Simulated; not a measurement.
# Offsets and T(E) for MgO/LiF, part 2 of 5

Is the second crystal in MgO/LiF a barrier for electrons, for holes, or both? The lead is MgO rock salt(001) and the layer set into it LiF rock salt(001), on a common net of side 2.878 Å (-4.2 % and +0.0 % against typed lattice constants near PBE's). Layer spacings come from each crystal relaxed along the normal on that net, and the joins take the mean spacing. The first steps treat the bulk crystals alone. LDA has lattice constants of its own, so the true strain differs.

LDA DFT, plane waves, PAW files (the session's first sound run).

So far. Step 3 (Band edges, strain 0, crystal LiF rock salt(001)): The searched edges give 9.07 eV, as on the mesh.

The structure was built from a prototype and need not be the compound's stable phase.

## Step 4: Relaxing along the normal, strain -0.0423, crystal MgO rock salt(001)

System of this step: MgO. The structure is tetragonal, space group I4/mmm (No. 139). Conventional cell: a = 2.878 Å, b = 2.878 Å, c = 4.376 Å, α = 90.00°, β = 90.00°, γ = 90.00°. Nearest to O lie 6 Mg at 2.04 to 2.19 Å. Nearest to Mg lie 6 O at 2.04 to 2.19 Å. Farther neighbours and most contacts between anions are not listed.

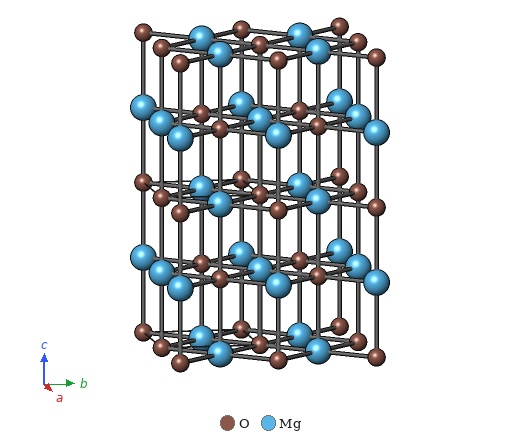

The cell of this step (oxygen brown, magnesium blue). 2×2×2 cells are drawn. Some periodic images of atoms are drawn too.

The crystal is held to the common net and relaxed along the normal.

input.yaml

```yaml
crystal:
  lattice:
    - [2.878, 0.0, 0.0]
    - [0.0, 2.878, 0.0]
    - [0.0, 0.0, 4.3759253572]
  atoms:
    - { symbol: O, position: [0.0, 0.0, 0.0] }
    - { symbol: Mg, position: [0.5, 0.5, 0.0] }
    - { symbol: O, position: [0.5, 0.5, 0.5] }
    - { symbol: Mg, position: [0.0, 0.0, 0.5] }
kpoints:
  mp_grid: { grid: [8, 8, 6] }
scf:
  occupations: { method: fixed }
  max_iter: 120
hamiltonian:
  xc: lda
output: {}
relax:
  f_tol: 0.01
  max_steps: 40
  cell: { fix: [a, b, angles] }
```

On the command line:

```sh
dft run input.yaml --threads 4 --pin off --max-ram 10240MiB --backend cpu --events-out ev --progress --plain --runs-dir out
```

Numbers of over 12 decimals in the logs are rounded to 6 here.

Log:

```text
[...]
Crystal: 4 atoms, lattice volume = 36.245 Å³
Basis set: ecut = 420 eV, 691 PW (Γ)
Bands: 20, of which v1, the nominal top of the filled ones, is band 16 counted from 1 (15 counted from 0)
Symmetry: 32 space group operations
[...]
k-points: 60 of 384
[...]
SCF iter   1: F=—  HF=-4920.085250 eV  |F-HF|=—  |Δ(HF+E_count)|=         —  Δρ=1.80e-2  dr2=9.32e-2  ethr=1.77e-3  ⟨swp⟩=4.7  Hψ=4984  notcnv=0  defer=86
[...]
SCF iter   6: F=-4920.049129 eV  HF=-4920.049129 eV  |F-HF|=6.89e-10  |Δ(HF+E_count)|=   5.63e-8  Δρ=2.55e-6  dr2=1.01e-9  ethr=2.65e-10  ⟨swp⟩=2.6  Hψ=4489  notcnv=0
SCF 1 converged in 6 iterations: F = -4920.049129 eV  dr2 = 1.01e-9
[...]
relax step   1: F+E_penalty+E_count = -4920.04912854 eV  Δ(F+E_penalty+E_count) = +0.000e0 eV  max|allowed force component| = 3.116e-29 eV/Å  Δτ_max = 0.0000 Å  P = +0.484 GPa  Ω = 36.245 Å³  fix = [a, b, alpha, beta, gamma]  reactions: a +5.275, b +5.275 GPa  (6 SCF iters, dr2 threshold 1.00e-7 eV, accepted)
Crystal: 4 atoms, lattice volume = 35.870 Å³
[...]
SCF iter   4: F=-4920.069914 eV  HF=-4920.069914 eV  |F-HF|=3.21e-9  |Δ(HF+E_count)|=   4.50e-6  Δρ=2.97e-5  dr2=9.74e-8  ethr=1.25e-9  ⟨swp⟩=3.0  Hψ=4920  notcnv=0
SCF 2 converged in 4 iterations: F = -4920.069914 eV  dr2 = 9.74e-8
relax step   2: F+E_penalty+E_count = -4920.06991405 eV  Δ(F+E_penalty+E_count) = -2.079e-2 eV  max|allowed force component| = 6.052e-30 eV/Å  Δτ_max = 0.0000 Å  P = +1.932 GPa  Ω = 35.870 Å³  energy of the carried Pulay correction = +2.095e-3 eV  fix = [a, b, alpha, beta, gamma]  reactions: a +6.310, b +6.310 GPa  (4 SCF iters, dr2 threshold 4.00e-7 eV, accepted)
Crystal: 4 atoms, lattice volume = 34.745 Å³
Basis set: ecut = 420 eV, 675 PW (Γ)
[...]
SCF iter   5: F=-4920.095252 eV  HF=-4920.095252 eV  |F-HF|=2.93e-9  |Δ(HF+E_count)|=   5.13e-8  Δρ=1.72e-5  dr2=3.32e-8  ethr=1.25e-9  ⟨swp⟩=4.0  Hψ=3978  notcnv=0
SCF 3 converged in 5 iterations: F = -4920.095252 eV  dr2 = 3.32e-8
[...]
relax step   3: F+E_penalty+E_count = -4920.09525193 eV  Δ(F+E_penalty+E_count) = -2.534e-2 eV  max|allowed force component| = 5.904e-30 eV/Å  Δτ_max = 0.0000 Å  P = +7.109 GPa  Ω = 34.745 Å³  energy of the carried Pulay correction = +8.507e-3 eV  fix = [a, b, alpha, beta, gamma]  reactions: a +9.669, b +9.669 GPa  (5 SCF iters, dr2 threshold 4.00e-7 eV, accepted)
[...]
relax step   4: F+E_penalty+E_count = -4920.09532620 eV  Δ(F+E_penalty+E_count) = -7.426e-5 eV  max|allowed force component| = 7.266e-30 eV/Å  Δτ_max = 0.0000 Å  P = +5.982 GPa  Ω = 34.965 Å³  energy of the carried Pulay correction = +7.234e-3 eV  fix = [a, b, alpha, beta, gamma]  reactions: a +8.979, b +8.979 GPa  (4 SCF iters, dr2 threshold 4.00e-7 eV, accepted)
[...]
relax step   5: F+E_penalty+E_count = -4920.09012362 eV  Δ(F+E_penalty+E_count) = +5.203e-3 eV  max|allowed force component| = 6.952e-30 eV/Å  Δτ_max = 0.0000 Å  P = +5.700 GPa  Ω = 34.965 Å³  fix = [a, b, alpha, beta, gamma]  reactions: a +8.800, b +8.800 GPa  stress off target by 5.01e-1 GPa on what of the cell is left free  SCF on the basis re-selected at this cell (its energy is not comparable with the rows above)  (5 SCF iters)
[...]
relax step   6: F+E_penalty+E_count = -4920.09051286 eV  Δ(F+E_penalty+E_count) = -3.892e-4 eV  max|allowed force component| = 5.978e-30 eV/Å  Δτ_max = 0.0000 Å  P = +5.976 GPa  Ω = 34.910 Å³  energy of the carried Pulay correction = +3.013e-4 eV  fix = [a, b, alpha, beta, gamma]  reactions: a +8.968, b +8.968 GPa  (4 SCF iters, dr2 threshold 4.00e-7 eV, accepted)
[...]
SCF iter   4: F=-4920.090188 eV  HF=-4920.090188 eV  |F-HF|=3.64e-12  |Δ(HF+E_count)|=  2.66e-10  Δρ=2.91e-7  dr2=6.21e-12  ethr=1.00e-12  ⟨swp⟩=3.0  Hψ=4701  notcnv=0
SCF 7 converged in 4 iterations: F = -4920.090188 eV  dr2 = 6.21e-12
relax step   7: F+E_penalty+E_count = -4920.09018762 eV  Δ(F+E_penalty+E_count) = +3.252e-4 eV  max|allowed force component| = 5.534e-30 eV/Å  Δτ_max = 0.0000 Å  P = +5.966 GPa  Ω = 34.910 Å³  fix = [a, b, alpha, beta, gamma]  reactions: a +8.964, b +8.964 GPa  stress off target by 3.05e-2 GPa on what of the cell is left free  SCF on the basis re-selected at this cell (its energy is not comparable with the rows above)  (4 SCF iters)
[...]
SCF converged after 4 iterations
Free energy (F): -4920.090188 eV
[...]
Internal energy: -4920.090188 eV  (E = F + TS)
E sigma→0 (E₀):  -4920.090188 eV
Fermi energy:    8.674148 eV
[...]
--- Stress (GPa, compression-positive) ---
        8.964416      -0.000000      -0.000000
       -0.000000       8.964416       0.000000
       -0.000000       0.000000      -0.030455
  P = ⅓ Tr σ = 5.9661 GPa (59.661 kbar)
--- Relaxed structure (5 steps of the walk, 5 accepted, 2 SCFs on fresh bases) ---
[...]
cell:  # Å, volume = 34.9102 Å³
    - [2.878, 0, 0]
    - [0, 2.878, 0]
    - [0, 0, 4.214741]
  atoms:
    - { symbol: O, position: [0, 0, 0] }
    - { symbol: Mg, position: [0.5, 0.5, 0] }
    - { symbol: O, position: [0.5, 0.5, 0.5] }
    - { symbol: Mg, position: [0, 0, 0.5] }
```

Elapsed: 3.2 s, on 4 threads of Arm Neoverse V1, shared host; peak memory 0.31 GiB.

The steps of the relaxation:

```
step  energy less that of the first step (eV)  largest force component (eV/Å)  pressure (GPa)  volume (Å³)
   1                                   0.0000                          0.0000            0.48        36.25
   2                                  -0.0208                          0.0000            1.93        35.87
   3                                  -0.0461                          0.0000            7.11        34.74
   4                                  -0.0462                          0.0000            5.98        34.97
  5*                                  -0.0410                          0.0000            5.70        34.97
   6                                  -0.0414                          0.0000            5.98        34.91
  7*                                  -0.0411                          0.0000            5.97        34.91
```

Relaxation steps marked * repeat the geometry before them on a plane-wave basis chosen anew for their cell, so energy and pressure can jump there.

Forces are held to the 32 operations that the run works with; a distortion that breaks them can't arise in this run.

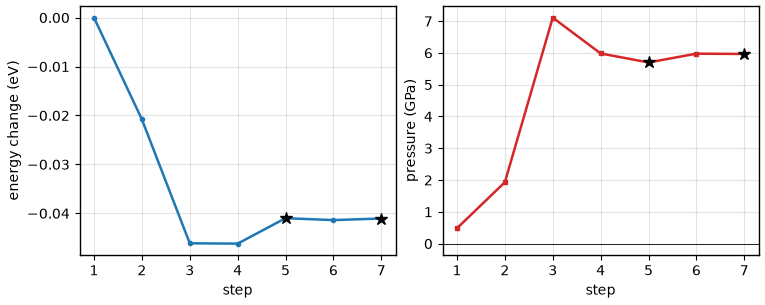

Energy and pressure along the relaxation. Stars mark steps on a basis chosen anew.

```
conventional cell, symmetrised  before  after  change
                         a (Å)   2.878  2.878  +0.0 %
                         b (Å)   2.878  2.878  +0.0 %
                         c (Å)   4.376  4.215  -3.7 %
              volume (Å³/atom)    9.06   8.73  -3.7 %
```

Final coordinates:

```cif
data_structure
_symmetry_space_group_name_H-M 'P 1'
_symmetry_Int_Tables_number 1
_cell_length_a 2.8780
_cell_length_b 2.8780
_cell_length_c 4.2147
_cell_angle_alpha 90.000
_cell_angle_beta 90.000
_cell_angle_gamma 90.000
_cell_volume 34.91
loop_
_atom_site_label
_atom_site_type_symbol
_atom_site_fract_x
_atom_site_fract_y
_atom_site_fract_z
_atom_site_occupancy
O1 O 0.00000 0.00000 0.00000 1
Mg2 Mg 0.50000 0.50000 0.00000 1
O3 O 0.50000 0.50000 0.50000 1
Mg4 Mg 0.00000 0.00000 0.50000 1
```

This step gave:

```
free energy  : -4920.0902 eV
Fermi energy : 8.674 eV
pressure     : 5.966 GPa
```

## Step 5: Band edges, strain -0.0423, crystal MgO rock salt(001)

The band edges of the next crystal.

Changes to input.yaml since step 4:

```diff
@@ -4,3 +4,3 @@
     - [0.0, 2.878, 0.0]
-    - [0.0, 0.0, 4.3759253572]
+    - [0.0, 0.0, 4.2147406077]
   atoms:
@@ -12,2 +12,3 @@
   mp_grid: { grid: [8, 8, 6] }
+  band_path: { path: [VBM, CBM], npoints: 24 }
 scf:
@@ -17,6 +18,7 @@
   xc: lda
-output: {}
-relax:
-  f_tol: 0.01
-  max_steps: 40
-  cell: { fix: [a, b, angles] }
+output:
+  eigenvalues: true
+checkpoint:
+  write: MgO.run
+  compress: false
+  write_wavefunctions: false
```

Log:

```text
[...]
Crystal: 4 atoms, lattice volume = 34.910 Å³
Basis set: ecut = 420 eV, 675 PW (Γ)
Bands: 20, of which v1, the nominal top of the filled ones, is band 16 counted from 1 (15 counted from 0)
Symmetry: 32 space group operations
[...]
k-points: 60 of 384
[...]
SCF iter   1: F=—  HF=-4920.127178 eV  |F-HF|=—  |Δ(HF+E_count)|=         —  Δρ=1.86e-2  dr2=9.42e-2  ethr=1.77e-3  ⟨swp⟩=4.7  Hψ=5002  notcnv=0  defer=87
[...]
SCF iter   6: F=-4920.090188 eV  HF=-4920.090188 eV  |F-HF|=2.19e-10  |Δ(HF+E_count)|=   8.57e-8  Δρ=2.16e-6  dr2=8.64e-10  ethr=3.13e-10  ⟨swp⟩=3.6  Hψ=3428  notcnv=0
SCF 1 converged in 6 iterations: F = -4920.090188 eV  dr2 = 8.64e-10
[...]
SCF converged after 6 iterations
Free energy (F): -4920.090188 eV
[...]
Internal energy: -4920.090188 eV  (E = F + TS)
E sigma→0 (E₀):  -4920.090188 eV
Fermi energy:    8.674164 eV
[...]
--- Band table (eV; the first three rows and the last of 60) ---
  k-point 0: bands = [... 12 lower, 7.2853, 8.6115, 8.6115, 8.6742, 13.9674, 17.8711, 19.1636, 21.9401]
  k-point 1: bands = [... 12 lower, 7.3601, 8.1313, 8.5046, 8.5046, 14.5641, 18.0971, 19.1062, 21.9782]
  k-point 2: bands = [... 12 lower, 7.5735, 7.5735, 8.2292, 8.2292, 15.8673, 18.5236, 18.7723, 21.3991]
  k-point 59: bands = [... 12 lower, 5.4044, 5.4044, 6.8195, 6.8195, 20.4970, 20.4970, 20.4970, 20.4970]
```

Elapsed: 1.3 s, on 4 threads; peak memory 0.29 GiB; 3.8 s of CPU time.

This step gave:

* gap on the k-mesh: 5.293 eV
* gap on path: 5.293 eV, by band count; negative where bands overlap

Levels at VBM (eV): -4.53, -1.39, -1.39, -0.06, -0.06, 0.00, 5.29.

The searched edges give 5.29 eV, as on the mesh.

## Step 6: Transmission through the layer, stack MgO 9 / LiF 2, barrier thickness 3.92 Å

This step: LDA DFT, plane waves, PAW files; ballistic transmission by layer matching, the first crystal as both leads.

System of this step: MgO (9) / LiF (2). The cell holds 22 atoms: 9 O, 9 Mg, 2 F and 2 Li. Cell: a = 2.878 Å, b = 2.878 Å, c = 22.873 Å, α = 86.4°, β = 86.4°, γ = 90.0°. Regions: 0: MgO, 18 atoms (9 O and 9 Mg); 1: LiF, 4 atoms (2 F and 2 Li). The structure's axis is c.

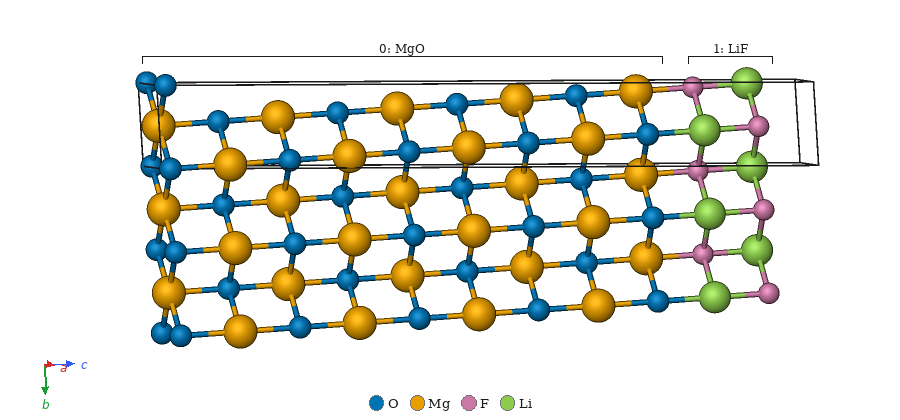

The cell of this step (oxygen blue, magnesium orange, fluorine pink, lithium green). 1×3×1 cells are drawn. Some periodic images of atoms are drawn too.

The layer is set into the first crystal, whose middle serves as both leads. T(E) is solved over a window about the lead's gap, at the wavevectors (0, 0).

input.yaml

```yaml
crystal:
  lattice:
    - [2.878, 0.0, 0.0]
    - [0.0, 2.878, 0.0]
    - [1.439, 1.439, 22.7824405444]
  atoms:
    - { symbol: O, position: [0.0, 0.0, 0.0] }
    - { symbol: Mg, position: [0.5, 0.5, 0.0] }
    - { symbol: O, position: [0.4537501195, 0.4537501195, 0.0924997609] }
    - { symbol: Mg, position: [-0.0462498805, -0.0462498805, 0.0924997609] }
    - { symbol: O, position: [-0.0924997609, -0.0924997609, 0.1849995219] }
    - { symbol: Mg, position: [0.4075002391, 0.4075002391, 0.1849995219] }
    - { symbol: O, position: [0.3612503586, 0.3612503586, 0.2774992828] }
    - { symbol: Mg, position: [-0.1387496414, -0.1387496414, 0.2774992828] }
    - { symbol: O, position: [-0.1849995219, -0.1849995219, 0.3699990437] }
    - { symbol: Mg, position: [0.3150004781, 0.3150004781, 0.3699990437] }
    - { symbol: O, position: [0.2687505977, 0.2687505977, 0.4624988047] }
    - { symbol: Mg, position: [-0.2312494023, -0.2312494023, 0.4624988047] }
    - { symbol: O, position: [-0.2774992828, -0.2774992828, 0.5549985656] }
    - { symbol: Mg, position: [0.2225007172, 0.2225007172, 0.5549985656] }
    - { symbol: O, position: [0.1762508367, 0.1762508367, 0.6474983265] }
    - { symbol: Mg, position: [-0.3237491633, -0.3237491633, 0.6474983265] }
    - { symbol: O, position: [-0.3699990437, -0.3699990437, 0.7399980875] }
    - { symbol: Mg, position: [0.1300009563, 0.1300009563, 0.7399980875] }
    - { symbol: F, position: [0.0859382471, 0.0859382471, 0.8281235058] }
    - { symbol: Li, position: [-0.4140617529, -0.4140617529, 0.8281235058] }
    - { symbol: F, position: [-0.4559372908, -0.4559372908, 0.9118745816] }
    - { symbol: Li, position: [0.0440627092, 0.0440627092, 0.9118745816] }
kpoints:
  mp_grid: { grid: [8, 8, 1] }
scf:
  occupations: { method: fixed }
  max_iter: 120
hamiltonian:
  xc: lda
output:
  eigenvalues: true
  transmission:
    leads: [[8, 10]]
    kpoints: [[0.0, 0.0]]
    e_range: [-1.5, 7.3]
    de: 0.11
  write_potential: true
  write_density: true
  volumetric_format: npy
```

Log:

```text
Warning: crystal.symmetry: narrowed to the stabiliser of the k-point mesh — unitary ops 16 → 4; excluded 12 operations that carry a point of the 8×8×1 mesh (shift [0, 0, 0]) off the mesh (the run samples exactly the mesh kpoints.mp_grid names, as under crystal.symmetry.detect: false, and its converged state has the mesh's symmetry, not the crystal's; ε∞, the Born charges and the force constants of a linear response (`dielectric:` by the response, `phonons.method: dfpt`) are averaged over those of the crystal's operations that the state keeps within a tolerance, where `mesh_tensors`, `unaveraged_element` or `gamma_mean_max_change_ev_ang2` stands beside them; [rest of the remark cut]
[...]
Crystal: 22 atoms, lattice volume = 188.704 Å³
Basis set: ecut = 420 eV, 3689 PW (Γ)
Bands: 104, of which v1, the nominal top of the filled ones, is band 82 counted from 1 (81 counted from 0)
Symmetry: 4 space group operations
k-points: 21 of 64
[...]
SCF iter   1: F=—  HF=-24137.781232 eV  |F-HF|=—  |Δ(HF+E_count)|=         —  Δρ=1.94e-2  dr2=5.54e-1  ethr=1.77e-3  ⟨swp⟩=5.2  Hψ=7888  notcnv=0  defer=397
[...]
SCF iter   8: F=-24137.565089 eV  HF=-24137.565089 eV  |F-HF|=4.16e-8  |Δ(HF+E_count)|=   8.47e-8  Δρ=6.61e-6  dr2=5.43e-8  ethr=6.10e-11  ⟨swp⟩=12.7  Hψ=10572  notcnv=0
SCF 1 converged in 8 iterations: F = -24137.565089 eV  dr2 = 5.43e-8
[...]
transmission: 4 of 38 steps passed
transmission: 8 of 38 steps passed
[...]
transmission: 38 of 38 steps passed
SCF converged after 8 iterations
Free energy (F): -24137.565089 eV
[...]
Internal energy: -24137.565089 eV  (E = F + TS)
E sigma→0 (E₀):  -24137.565089 eV
Fermi energy:    7.885377 eV
[...]
--- Band table (eV; the first three rows and the last of 21) ---
  k-point 0: bands = [... 78 lower, 7.7844, 7.8130, 7.8854, 7.8854, 13.2815, 13.8322, 13.9633, 15.2505, ... 18 higher]
  k-point 1: bands = [... 78 lower, 7.7118, 7.7452, 7.8153, 7.8373, 13.8525, 14.2717, 14.3836, 15.4183, ... 18 higher]
  k-point 2: bands = [... 78 lower, 7.4989, 7.5256, 7.6322, 7.6998, 14.7382, 15.2662, 15.3280, 15.7061, ... 18 higher]
  k-point 20: bands = [... 78 lower, 6.4453, 6.4995, 6.6323, 6.6425, 16.9546, 16.9592, 17.3420, 17.3602, ... 18 higher]
--- Transmission ---
  basis      : 69 plane waves across, 38 finite elements along
  points     : 1, as listed
  energies   : 81 from -1.500000 to 7.300000 eV about the Fermi level, 0.110000 eV apart; the leads are filled to 2.698068 eV, and channels, transmission and decay are at 2.680000 eV
  crystal 0  : O1Mg1, at the sites [8, 10], period 2.1074 Å, over 18.97 Å; its Hamiltonian steps by up to 0.0 meV
    offset         : up to 0.0000 Å between an atom of the period and one for which it stands
    channels       : 0.000000e0 a spin
    conductance    : none, the energies end too early or step too widely for 300 K: set another output.transmission.e_range or a lower de, or, where they end at an eighth of basis.ecutwfc, a higher one
    slowest decay  : 0.3507 /Å at (0.0000, 0.0000)
  junction   : crystal 0 to crystal 0, 8.79 to 29.46 Å
    transmission   : 0.000000e0 a spin
[...]
```

It took 9.8 s on 4 threads; peak memory 0.79 GiB; 37 s of CPU time.

Numbers from this step:

| Quantity | Value |
| --- | --- |
| free energy | -24137.5651 eV |
| Fermi energy | 7.885 eV |
| gap on the k-mesh | 5.396 eV |
| potential step in the lower lead | 0 meV |
| slowest decay in the lead, at its filling level | 0.3507 Å⁻¹ |

One spin. The transmission, mean over the listed wavevectors by energy, zero at the highest filled level on the SCF mesh:

```
energy (eV)  transmission, mean over the listed wavevectors
      -0.95                                         0.00343
       0.04                                          2.7e-4
       1.03                                               0
       2.02                                               0
       3.01                                               0
       4.00                                               0
       4.99                                               0
       5.43                                           0.953
       5.98                                           0.876
       6.97                                           0.916
```

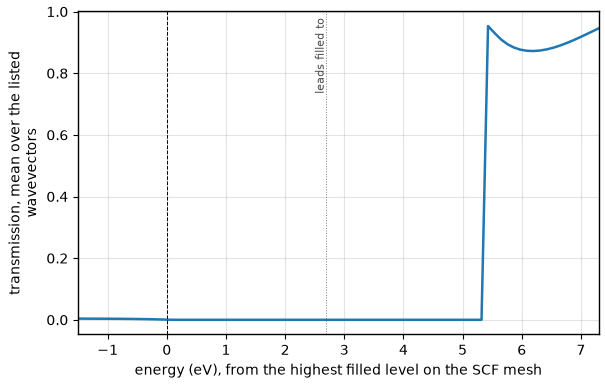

Transmission, mean over the listed wavevectors against energy.

Lower lead, k parallel (0, 0); values up to 1.5 1/Å, a degenerate pair printed once or twice; energies at which all values exceed this have no row. Im kz of the slowest decaying states against energy, zero at the highest filled level on the SCF mesh:

```
energy (eV)  decay 1 (Å⁻¹)  decay 2 (Å⁻¹)  decay 3 (Å⁻¹)  decay 4 (Å⁻¹)
      -0.95           1.10              -              -              -
       0.04         0.0588         0.0589           1.08              -
       1.03          0.273          0.642           1.06           1.49
       2.02          0.339          0.807           1.03           1.40
       3.01          0.348          0.894          0.994           1.30
       4.00          0.307          0.943          0.953           1.19
       4.99          0.185          0.906          0.967           1.08
       5.98          0.851          0.946          0.976              -
       6.97          0.786          0.793          0.971              -
```

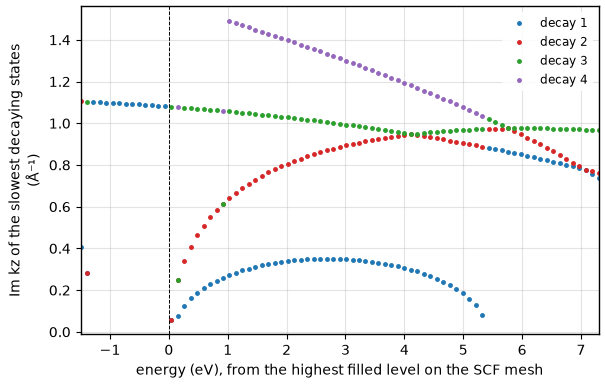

Im kz of the slowest decaying states, plotted against energy.

At the listed wavevectors the lead's channels close after +0.04 eV and open again at +5.43 eV (grid energies). At +5.63 eV, 0.2 eV over the upper of these grid energies, the mean transmission is 0.91, and at -0.16 eV it is 0.0014.

(Continued in part 3 of 5.)

[Logs are printed without paths, hosts, clocks, repeated set-up lines and the standing remarks that a program may print on its own settings, such as how far it seeks lower states.]

[Hosts, paths, dates, database ids (printed as entryN), source tags and the programs' standing remarks are cut or masked in the printed files.]
